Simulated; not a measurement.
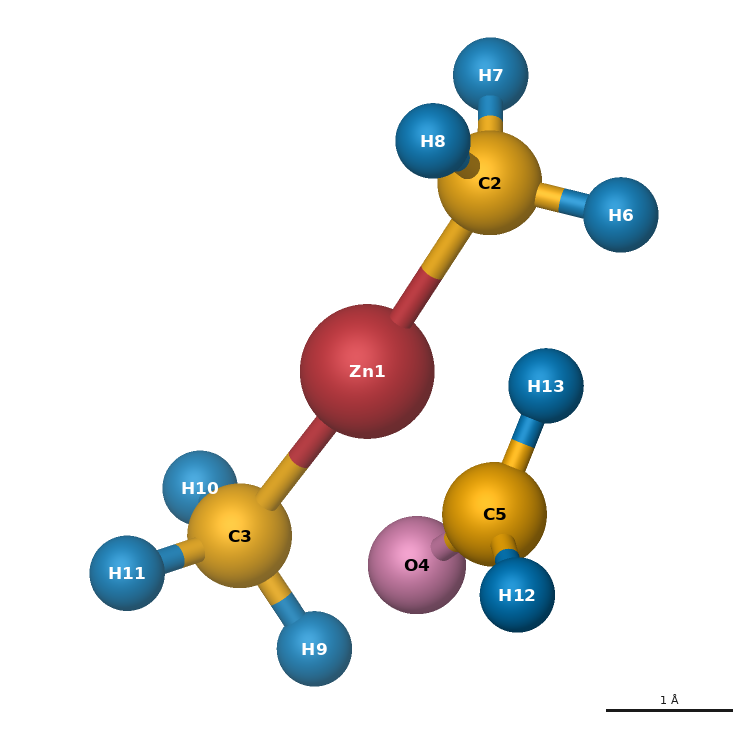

The atoms are numbered. The computed structure is the end point of a PBE0-D4/def2-TZVP optimisation.

Estimate the angles C2–Zn1–C3, Zn1–C2–H7, Zn1–C2–H6, Zn1–C3–H9, Zn1–C3–H10, Zn1–C3–H11, O4–C5–H12, O4–C5–H13.

```json
{"angle": "C2–Zn1–C3", "degrees": "171.0"}
{"angle": "Zn1–C2–H7", "degrees": "111.1"}
{"angle": "Zn1–C2–H6", "degrees": "111.8"}
{"angle": "Zn1–C3–H9", "degrees": "110.4"}
{"angle": "Zn1–C3–H10", "degrees": "112.6"}
{"angle": "Zn1–C3–H11", "degrees": "110.4"}
{"angle": "O4–C5–H12", "degrees": "121.1"}
{"angle": "O4–C5–H13", "degrees": "121.7"}
```

The PBE0-D4/def2-TZVP run behind this (13 atoms in its input) took 2.4 min of wall time on one NVIDIA H100 GPU, with 4 threads of AMD EPYC 7R13. The host and GPU were shared, and the program was a development build.
